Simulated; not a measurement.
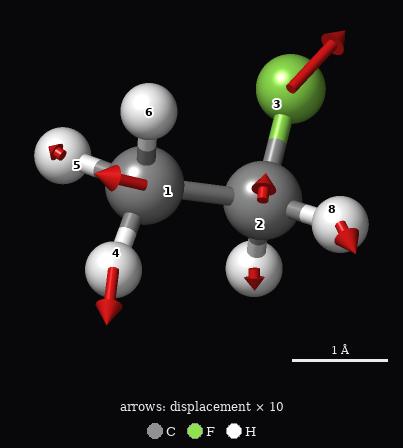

This is a relaxation of C$_{2}$H$_{5}$F (coarse preliminary run). The starting structure is drawn; red arrows show the displacements, 10 times their true length. The two geometries are superimposed by the best rigid fit.

A ball-and-stick model, seen at a tilt.

The start comes from a force field.

Method: RKS PBE-D4/def2-SVP. (force threshold 0.03 eV/Å; at most 200 steps)

> What happened in the run?

The largest move after the best rigid fit is that of the F atom, 0.10 Å. By element the largest moves are F 0.10 Å, H 0.07 Å, C 0.06 Å. Some distances before and after: C–C 1.445 → 1.516 Å, C–F 1.331 → 1.389 Å, C–H 1.058 → 1.109 Å, C–H 1.089 → 1.114 Å. Bond angles that change, for instance: H–C–H 104.4° → 108.2°, C–C–H 114.2° → 110.8°, H–C–H 104.9° → 108.2°. Over 4 geometry steps the energy falls by 0.338 eV. The largest force component goes from 3 to 0.0028 eV/Å.

Cost: the run behind this (8 atoms in its input) took 4.3 s (wall time) on 2 threads (processor not recorded). The program was a development build.
